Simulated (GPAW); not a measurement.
**TeWS (2H monolayer): sheet polarisability**

Wanted: the sheet polarisability of TeWS (2H monolayer), with cost.

Program: GPAW 26.7.0. Level of theory: LDA and many-body steps on it, plane waves. Results are calculated unless marked as measured.

**1. The structure**

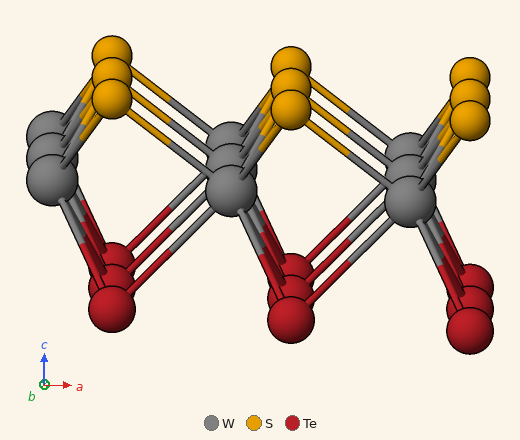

The starting structure, seen nearly edge on (tungsten grey, sulfur orange, tellurium red). 3×3×1 cells are drawn.

The cell holds 3 atoms: 1 W, 1 S and 1 Te. Its edges and angles: a = 3.288 Å, b = 3.288 Å, c = 14.400 Å, α = 90.0°, β = 90.0°, γ = 120.0°. Vacuum lies along c.

As a file:

```xyz
3
Lattice="3.2882 0.0000 0.0000 -1.6441 2.8477 0.0000 0.0000 0.0000 14.4000" Properties=species:S:1:pos:R:3
W     0.0000    1.8985    7.3405
S     1.6441    0.9492    8.8104
Te    1.6441    0.9492    5.4491
```

The structure was relaxed with LDA. The runs that relaxed it are not among those shown. Spin-orbit coupling is left out unless a step names it.

**2. Empty states on the mesh, 18×18×1 mesh, 79 bands**

This step: GPAW 26.7.0; DFT, LDA, plane waves, PAW.

The sums over transitions need many empty states on a uniform mesh; this step solves for them.

Input file run.py:

```python
import json
import numpy as np
from gpaw.mpi import world
from gpaw import GPAW

calc = GPAW('gs.gpw').fixed_density(kpts={'size': (18, 18, 1), 'gamma': True},
    nbands=92,
    convergence={'bands': 79},
    txt='nscf.txt')
calc.write('full.gpw', mode='all')
res = {}
kpts = calc.get_ibz_k_points()
res['kpts'] = kpts
res['eigenvalues'] = [calc.get_eigenvalues(kpt=k) for k in range(len(kpts))]
res['n_electrons'] = calc.get_number_of_electrons()

if world.rank == 0:
    with open('result.json', 'w') as f:
        json.dump(res, f, default=lambda x: x.tolist())
```

The run is started by

```console
> mpirun -n 12 gpaw python run.py
```

Numbers of over 12 decimals in the logs are rounded to 6 here.

The program printed:

```text
Diagonalizing LCAO Hamiltonian
Converting LCAO to pw mode
convergence criteria:
- Maximum integral of absolute [eigenst]ate change: 4e-08 eV^2 / valence electron
maximum number of iterations: 100

SCF iterations
|iter     |     time |      energy | eigst |  dens |
|iter:   1|  |             | +3.78 |       |
|iter:   2|  |             | +2.54 |       |
|iter:   3|  |             | +1.45 |       |
[...]
|iter:  11|  |             | -6.43 |       |
|iter:  12|  |             | -7.02 |       |
|iter:  13|  |             | -7.55c|       |
SCF steps: 13
  __  _  _
 | _ |_)|_||  |
 |__||  | ||/\| - 26.7.0

Input parameters:
  mode=PW(ecut=450.000000),
  convergence={'bands': 79},
  gpts=array([18, 18, 72]),
  kpts=MonkhorstPack(size=(18, 18, 1), gamma=True),
  maxiter=100,
  nbands=92,
  occupations=Occupations(name='fermi-dirac', width=0.001, fixmagmom=False),
  parallel={},
  xc=XC(name='LDA')
# Writing to full.gpw (mode='all')
  [... matrices ...]

timing:  # [seconds]
  Total: 0.100  # ━━━━━━━━━━━━━━━━━━━━━━━━━━━━━━━━━━━━━━━━━━━━━━━━━━━━━━━━━━━
```

The job ended after 24 s (12 MPI ranks of Arm Neoverse V2, shared host; peak memory 2.2 GiB).

This step gave:

```
gap                                                           : 1.423 eV
k of the valence top                                          : 0, 0, 0
k of the conduction bottom                                    : 0.3889, -0.1667, 0
least direct gap                                              : 1.731 eV
k points computed                                             : 37
lowest point of the top converged band, above the valence top : 32.16 eV
```

On this mesh the gap is 1.423 eV.

**3. RPA response**

The response function is computed on a frequency grid, with local fields up to the given cutoff.

This step: linear response, RPA, on LDA, plane waves, PAW.

Input file run.py:

```python
import json
import numpy as np
from gpaw.mpi import world
from gpaw.response.df import DielectricFunction

df = DielectricFunction('full.gpw',
    ecut=50,
    nbands=79,
    eta=0.2,
    frequencies={'type': 'nonlinear', 'domega0': 0.05, 'omega2': 10.0},
    intraband=False,
    truncation='2D',
    txt='df.txt')
res = {'optical': {}, 'eels': []}
for d in 'x':
    y0, y = df.get_polarizability(direction=d, xc='RPA', filename=None)
    res['optical'][d] = [y0.real, y0.imag, y.real, y.imag]
res['w'] = df.get_frequencies()
for q_c in [[0.0555555556, 0, 0], [0.2222222222, 0, 0], [0.5, 0, 0], [0.7777777778, 0, 0], [1.2222222222, 0, 0]]:
    res['eels'].append(df.get_eels_spectrum(q_c=q_c, xc='RPA', filename=None))

if world.rank == 0:
    with open('result.json', 'w') as f:
        json.dump(res, f, default=lambda x: x.tolist())
```

The run is started by

```console
> mpirun -n 12 gpaw python run.py
```

The program printed:

```text
Using integrator: PointIntegrator
NonLinearFrequencyDescriptor(from 0.000 to 110.087 eV, 397 points)
Nonperiodic BCs:  [False False  True]
Using integrator: PointIntegrator
NonLinearFrequencyDescriptor(from 0.000 to 110.087 eV, 397 points)
Nonperiodic BCs:  [False False  True]

Calculating chi0 body with:
    Ground state adapter containing:
    Number of spins: 1
    Number of kpoints: 324
    Number of irreducible kpoints: 37
    Number of completely occupied states: 13
    Number of partially occupied states: 13
    Occupied states memory: 4.62744140625 M / cpu

    Linear response parametrization:
    q_c: [0.0, 0.0, 0.0]
    Number of frequency points: 397
    Planewave cutoff: 50.0
    Number of bands: 79
    Number of planewaves: 95
    Broadening (eta): 0.2
    comm.size: 12
    kncomm.size: 12
    blockcomm.size: 1

    Memory estimate of potentially large arrays:
        chi0_wGG: 54.671097 M / cpu
Integrating chi0 body.

Symmetries of q_c:
    Direct symmetries (Uq -> q): 6
    Indirect symmetries (TUq -> q): 6
In total 12 allowed symmetries.

  [... matrices ...]
37 groups of equivalent kpoints. 88.580247% reduction.

Integral kind: spectral function

Calculating chi0 optical extensions with:
    Ground state adapter containing:
    Number of spins: 1
    Number of kpoints: 324
    Number of irreducible kpoints: 37
    Number of completely occupied states: 13
    Number of partially occupied states: 13
    Occupied states memory: 4.62744140625 M / cpu

    Linear response parametrization:
    Number of frequency points: 397
    Planewave cutoff: 50.0
    Number of bands: 79
    Number of planewaves: 95
    Broadening (eta): 0.2
Integrating chi0 head and wings.

Symmetries of q_c:
    Direct symmetries (Uq -> q): 6
    Indirect symmetries (TUq -> q): 6
In total 12 allowed symmetries.

  [... matrices ...]
37 groups of equivalent kpoints. 88.580247% reduction.

Integral kind: spectral function wings

Calculating chi0 body with:
    Ground state adapter containing:
    Number of spins: 1
    Number of kpoints: 324
    Number of irreducible kpoints: 37
    Number of completely occupied states: 13
    Number of partially occupied states: 13
    Occupied states memory: 4.62744140625 M / cpu

    Linear response parametrization:
    q_c: [0.0555555556, 0.0, 0.0]
    Number of frequency points: 397
    Planewave cutoff: 50.0
    Number of bands: 79
    Number of planewaves: 95
    Broadening (eta): 0.2
    comm.size: 12
    kncomm.size: 12
    blockcomm.size: 1

    Memory estimate of potentially large arrays:
        chi0_wGG: 54.671097 M / cpu
Integrating chi0 body.

Symmetries of q_c:
    Direct symmetries (Uq -> q): 2
    Indirect symmetries (TUq -> q): 0
In total 2 allowed symmetries.

  [... matrices ...]
171 groups of equivalent kpoints. 47.222222% reduction.

Integral kind: spectral function

[... 4 further calls ...]
```

It took 31 s on 12 MPI ranks; peak memory 5.8 GiB; 6.3 min of CPU time.

Numbers from this step:

```yaml
static_polarisability_of_the_sheet_a: 7.355
the_same_without_local_fields: 7.742
```

The static value is 7.36.

The Im polarisability of the sheet has structure finer than the step of the table below, so its rows give means over 2.5 eV, whole bins alone (the curve runs from 0 to 39.8 eV). Peaks (eV: height): xx, no local fields 3.80: 11.1; xx, local fields 3.80: 11.0.

RPA, broadening 0.2 eV. The Im polarisability of the sheet by photon energy; means over each step:

| photon energy (eV) | xx, no local fields (Å) | xx, local fields (Å) |
| --- | --- | --- |
| 2.5 | 6.72 | 6.46 |
| 5.0 | 6.36 | 6.13 |
| 7.5 | 2.94 | 2.82 |
| 10.0 | 2.11 | 1.89 |
| 12.5 | 1.17 | 1.04 |
| 15.0 | 0.656 | 0.603 |
| 17.5 | 0.304 | 0.377 |
| 20.0 | 0.146 | 0.219 |
| 22.5 | 0.0950 | 0.143 |
| 25.0 | 0.0636 | 0.0897 |
| 27.5 | 0.0483 | 0.0608 |
| 30.0 | 0.0431 | 0.0490 |
| 32.5 | 0.0368 | 0.0394 |
| 35.0 | 0.0278 | 0.0282 |
| 37.5 | 0.0227 | 0.0177 |

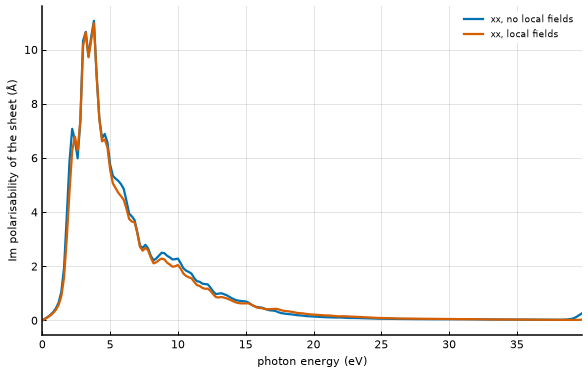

Im polarisability of the sheet against photon energy.

**4. RPA response, local-field cutoff (18×18×1 mesh, 79 bands, screening to 15 eV, broadening 0.2 eV)**

run.py: that of step 3 with these lines changed.

```diff
@@ -6,3 +6,3 @@
 df = DielectricFunction('full.gpw',
-    ecut=50,
+    ecut=15,
     nbands=79,
@@ -18,3 +18,3 @@
 res['w'] = df.get_frequencies()
-for q_c in [[0.0555555556, 0, 0], [0.2222222222, 0, 0], [0.5, 0, 0], [0.7777777778, 0, 0], [1.2222222222, 0, 0]]:
+for q_c in [[0.5, 0, 0]]:
     res['eels'].append(df.get_eels_spectrum(q_c=q_c, xc='RPA', filename=None))
```

The run is started by

```console
> mpirun -n 12 gpaw python run.py
```

The program printed:

```text
Using integrator: PointIntegrator
NonLinearFrequencyDescriptor(from 0.000 to 110.087 eV, 397 points)
Nonperiodic BCs:  [False False  True]
Using integrator: PointIntegrator
NonLinearFrequencyDescriptor(from 0.000 to 110.087 eV, 397 points)
Nonperiodic BCs:  [False False  True]

Calculating chi0 body with:
    Ground state adapter containing:
    Number of spins: 1
    Number of kpoints: 324
    Number of irreducible kpoints: 37
    Number of completely occupied states: 13
    Number of partially occupied states: 13
    Occupied states memory: 4.62744140625 M / cpu

    Linear response parametrization:
    q_c: [0.0, 0.0, 0.0]
    Number of frequency points: 397
    Planewave cutoff: 15.0
    Number of bands: 79
    Number of planewaves: 9
    Broadening (eta): 0.2
    comm.size: 12
    kncomm.size: 12
    blockcomm.size: 1

    Memory estimate of potentially large arrays:
        chi0_wGG: 0.490677 M / cpu
Integrating chi0 body.

Symmetries of q_c:
    Direct symmetries (Uq -> q): 6
    Indirect symmetries (TUq -> q): 6
In total 12 allowed symmetries.

  [... matrices ...]
37 groups of equivalent kpoints. 88.580247% reduction.

Integral kind: spectral function

Calculating chi0 optical extensions with:
    Ground state adapter containing:
    Number of spins: 1
    Number of kpoints: 324
    Number of irreducible kpoints: 37
    Number of completely occupied states: 13
    Number of partially occupied states: 13
    Occupied states memory: 4.62744140625 M / cpu

    Linear response parametrization:
    Number of frequency points: 397
    Planewave cutoff: 15.0
    Number of bands: 79
    Number of planewaves: 9
    Broadening (eta): 0.2
Integrating chi0 head and wings.

Symmetries of q_c:
    Direct symmetries (Uq -> q): 6
    Indirect symmetries (TUq -> q): 6
In total 12 allowed symmetries.

  [... matrices ...]
37 groups of equivalent kpoints. 88.580247% reduction.

Integral kind: spectral function wings

Calculating chi0 body with:
    Ground state adapter containing:
    Number of spins: 1
    Number of kpoints: 324
    Number of irreducible kpoints: 37
    Number of completely occupied states: 13
    Number of partially occupied states: 13
    Occupied states memory: 4.62744140625 M / cpu

    Linear response parametrization:
    q_c: [0.5, 0.0, 0.0]
    Number of frequency points: 397
    Planewave cutoff: 15.0
    Number of bands: 79
    Number of planewaves: 20
    Broadening (eta): 0.2
    comm.size: 12
    kncomm.size: 12
    blockcomm.size: 1

    Memory estimate of potentially large arrays:
        chi0_wGG: 2.423095703125 M / cpu
Integrating chi0 body.

Symmetries of q_c:
    Direct symmetries (Uq -> q): 2
    Indirect symmetries (TUq -> q): 2
In total 4 allowed symmetries.

  [... matrices ...]
91 groups of equivalent kpoints. 71.913580% reduction.

Integral kind: spectral function
```

Wall time 8.2 s (12 MPI ranks); peak memory 3.9 GiB; 96 s of CPU time.

This step gave:

```
static polarisability of the sheet (Å) : 7.742
the same without local fields          : 7.742
```

The static value is 7.74.

**5. RPA response, fewer bands (18×18×1 mesh, 15 bands, screening to 50 eV, broadening 0.2 eV)**

run.py: that of step 4 with these lines changed.

```diff
@@ -6,4 +6,4 @@
 df = DielectricFunction('full.gpw',
-    ecut=15,
-    nbands=79,
+    ecut=50,
+    nbands=15,
     eta=0.2,
@@ -18,3 +18,3 @@
 res['w'] = df.get_frequencies()
-for q_c in [[0.5, 0, 0]]:
+for q_c in []:
     res['eels'].append(df.get_eels_spectrum(q_c=q_c, xc='RPA', filename=None))
```

The run is started by

```console
> mpirun -n 12 gpaw python run.py
```

The program printed:

```text
Using integrator: PointIntegrator
NonLinearFrequencyDescriptor(from 0.000 to 77.361 eV, 369 points)
Nonperiodic BCs:  [False False  True]
Using integrator: PointIntegrator
NonLinearFrequencyDescriptor(from 0.000 to 77.361 eV, 369 points)
Nonperiodic BCs:  [False False  True]

Calculating chi0 body with:
    Ground state adapter containing:
    Number of spins: 1
    Number of kpoints: 324
    Number of irreducible kpoints: 37
    Number of completely occupied states: 13
    Number of partially occupied states: 13
    Occupied states memory: 4.62744140625 M / cpu

    Linear response parametrization:
    q_c: [0.0, 0.0, 0.0]
    Number of frequency points: 369
    Planewave cutoff: 50.0
    Number of bands: 15
    Number of planewaves: 95
    Broadening (eta): 0.2
    comm.size: 12
    kncomm.size: 12
    blockcomm.size: 1

    Memory estimate of potentially large arrays:
        chi0_wGG: 50.815201 M / cpu
Integrating chi0 body.

Symmetries of q_c:
    Direct symmetries (Uq -> q): 6
    Indirect symmetries (TUq -> q): 6
In total 12 allowed symmetries.

  [... matrices ...]
37 groups of equivalent kpoints. 88.580247% reduction.

Integral kind: spectral function

Calculating chi0 optical extensions with:
    Ground state adapter containing:
    Number of spins: 1
    Number of kpoints: 324
    Number of irreducible kpoints: 37
    Number of completely occupied states: 13
    Number of partially occupied states: 13
    Occupied states memory: 4.62744140625 M / cpu

    Linear response parametrization:
    Number of frequency points: 369
    Planewave cutoff: 50.0
    Number of bands: 15
    Number of planewaves: 95
    Broadening (eta): 0.2
Integrating chi0 head and wings.

Symmetries of q_c:
    Direct symmetries (Uq -> q): 6
    Indirect symmetries (TUq -> q): 6
In total 12 allowed symmetries.

  [... matrices ...]
37 groups of equivalent kpoints. 88.580247% reduction.

Integral kind: spectral function wings
```

The job ended after 3.8 s (12 MPI ranks; peak memory 2.3 GiB; 43 s of CPU time).

Numbers from this step:

```yaml
static_polarisability_of_the_sheet_a: 4.924
the_same_without_local_fields: 5.142
```

**6. RPA response, scissors (18×18×1 mesh, 79 bands, screening to 50 eV, broadening 0.2 eV)**

run.py: that of step 5 with these lines changed.

```diff
@@ -7,3 +7,3 @@
     ecut=50,
-    nbands=15,
+    nbands=79,
     eta=0.2,
@@ -12,2 +12,3 @@
     truncation='2D',
+    eshift=0.5,
     txt='df.txt')
```

The run is started by

```console
> mpirun -n 12 gpaw python run.py
```

The program printed:

```text
Using integrator: PointIntegrator
NonLinearFrequencyDescriptor(from 0.000 to 110.087 eV, 397 points)
Nonperiodic BCs:  [False False  True]
Using integrator: PointIntegrator
NonLinearFrequencyDescriptor(from 0.000 to 110.087 eV, 397 points)
Nonperiodic BCs:  [False False  True]

Calculating chi0 body with:
    Ground state adapter containing:
    Number of spins: 1
    Number of kpoints: 324
    Number of irreducible kpoints: 37
    Number of completely occupied states: 13
    Number of partially occupied states: 13
    Occupied states memory: 4.62744140625 M / cpu

[...]
Number of spins: 1
    Number of kpoints: 324
    Number of irreducible kpoints: 37
    Number of completely occupied states: 13
    Number of partially occupied states: 13
    Occupied states memory: 4.62744140625 M / cpu

    Linear response parametrization:
    Number of frequency points: 397
    Planewave cutoff: 50.0
    Number of bands: 79
    Number of planewaves: 95
    Broadening (eta): 0.2
Integrating chi0 head and wings.

Symmetries of q_c:
    Direct symmetries (Uq -> q): 6
    Indirect symmetries (TUq -> q): 6
In total 12 allowed symmetries.

  [... matrices ...]
37 groups of equivalent kpoints. 88.580247% reduction.

Integral kind: spectral function wings
```

Elapsed: 6.5 s, on 12 MPI ranks; peak memory 5 GiB; 77 s of CPU time.

Numbers from this step:

```
static polarisability of the sheet (Å) : 6.481
the same without local fields          : 6.792
```

The static value is 6.48.

**7. RPA response, no empty band (18×18×1 mesh, 13 bands, screening to 30 eV, broadening 0.2 eV)**

run.py: that of step 6 with these lines changed.

```diff
@@ -6,4 +6,4 @@
 df = DielectricFunction('full.gpw',
-    ecut=50,
-    nbands=79,
+    ecut=30,
+    nbands=13,
     eta=0.2,
@@ -12,3 +12,2 @@
     truncation='2D',
-    eshift=0.5,
     txt='df.txt')
```

The run is started by

```console
> mpirun -n 12 gpaw python run.py
```

The program printed:

```text
Using integrator: PointIntegrator
NonLinearFrequencyDescriptor(from 0.000 to 73.944 eV, 365 points)
Nonperiodic BCs:  [False False  True]
Using integrator: PointIntegrator
NonLinearFrequencyDescriptor(from 0.000 to 73.944 eV, 365 points)
Nonperiodic BCs:  [False False  True]

Calculating chi0 body with:
    Ground state adapter containing:
    Number of spins: 1
    Number of kpoints: 324
    Number of irreducible kpoints: 37
    Number of completely occupied states: 13
    Number of partially occupied states: 13
    Occupied states memory: 4.62744140625 M / cpu

[...]
Number of spins: 1
    Number of kpoints: 324
    Number of irreducible kpoints: 37
    Number of completely occupied states: 13
    Number of partially occupied states: 13
    Occupied states memory: 4.62744140625 M / cpu

    Linear response parametrization:
    Number of frequency points: 365
    Planewave cutoff: 30.0
    Number of bands: 13
    Number of planewaves: 55
    Broadening (eta): 0.2
Integrating chi0 head and wings.

Symmetries of q_c:
    Direct symmetries (Uq -> q): 6
    Indirect symmetries (TUq -> q): 6
In total 12 allowed symmetries.

  [... matrices ...]
37 groups of equivalent kpoints. 88.580247% reduction.

Integral kind: spectral function wings
```

Elapsed: 3.3 s, on 12 MPI ranks; peak memory 2 GiB; 39 s of CPU time.

Numbers from this step:

- static polarisability of the sheet (Å): 0
- the same without local fields: 0

The run ended normally, though the input holds a fault or crude settings.

The fault put into this input: no empty band.

**8. The runs together**

Times are wall times on 12 MPI ranks of Arm Neoverse V2, shared host, good to a factor of about two.

The polarisability of a sheet is α = (ε − 1) L / 4π, with L the height of the cell, and does not depend on L.

| run | static polarisability (Å) | without local fields | time |
| --- | --- | --- | --- |
| RPA response | 7.36 | 7.74 | 31 s |
| RPA response, local-field cutoff (18×18×1 mesh, 79 bands, screening to 15 eV, broadening 0.2 eV) | 7.74 | 7.74 | 8.2 s |
| RPA response, fewer bands (18×18×1 mesh, 15 bands, screening to 50 eV, broadening 0.2 eV) | 4.92 | 5.14 | 3.8 s |
| RPA response, scissors (18×18×1 mesh, 79 bands, screening to 50 eV, broadening 0.2 eV) | 6.48 | 6.79 | 6.5 s |

**9. What came out**

```
RPA response                                                                                     : static polarisability (Å) 7.36
RPA response, local-field cutoff (18×18×1 mesh, 79 bands, screening to 15 eV, broadening 0.2 eV) : static polarisability (Å) 7.74
RPA response, fewer bands (18×18×1 mesh, 15 bands, screening to 50 eV, broadening 0.2 eV)        : static polarisability (Å) 4.92
RPA response, scissors (18×18×1 mesh, 79 bands, screening to 50 eV, broadening 0.2 eV)           : static polarisability (Å) 6.48
```

In the optical limit the electronic static polarisability (Å) is 7.36, against 7.74 without local fields. RPA response, local-field cutoff (18×18×1 mesh, 79 bands, screening to 15 eV, broadening 0.2 eV): static polarisability (Å) = 7.74. RPA response, fewer bands (18×18×1 mesh, 15 bands, screening to 50 eV, broadening 0.2 eV): static polarisability (Å) = 4.92. RPA response, scissors (18×18×1 mesh, 79 bands, screening to 50 eV, broadening 0.2 eV): static polarisability (Å) = 6.48. ε(0) converges slowly with a Γ-centred mesh, and this one is not shown settled. Unless a shift is named, the levels are those of the density functional, and only a kernel with a long-range part can bind an exciton.

[Paths, hosts, dates, memory and timing lines, banners, echoed tables and standing remarks are left out of the program output.]

[Logs are printed without paths, hosts, clocks, repeated set-up lines and the standing remarks that a program may print on its own settings, such as how far it seeks lower states.]

[Runs of the session that timed out or met a known fault of the program may be left out.]

[Hosts, paths, dates, database ids (printed as entryN), source tags and the programs' standing remarks are cut or masked in the printed files.]
